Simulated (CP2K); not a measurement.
# Acrylamide: bond lengths and angles

Acrylamide (C₃H₅NO), its geometry optimised with PBE in CP2K. Hydrogen atoms carry no label.

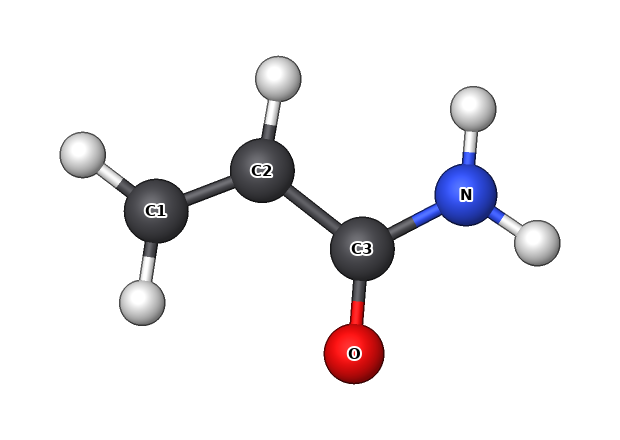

All atoms other than hydrogen lie in one plane, to within 0.01 Å. Among the bonds without hydrogen the shortest is a C–O bond with 1.236 Å, the longest a C–C bond with 1.496 Å. As a rule a carbon–carbon single bond measures about 1.54 Å, a double bond 1.34 Å and a triple bond 1.20 Å, so the lengths tell the bonds apart.

| bond | length (Å) |
| --- | --- |
| C1–C2 | 1.337 |
| C2–C3 | 1.496 |
| C3–N | 1.376 |
| C3–O | 1.236 |

| angle | degrees |
| --- | --- |
| C1–C2–C3 | 121.0 |
| C2–C3–N | 114.3 |
| C2–C3–O | 123.6 |
| N–C3–O | 122.1 |

Measured cost: 4.4 min on 2 threads of Arm Neoverse V2, shared host (CP2K, relaxation, PBE, C3H5NO, 10 atoms, basis TZV2P-MOLOPT).
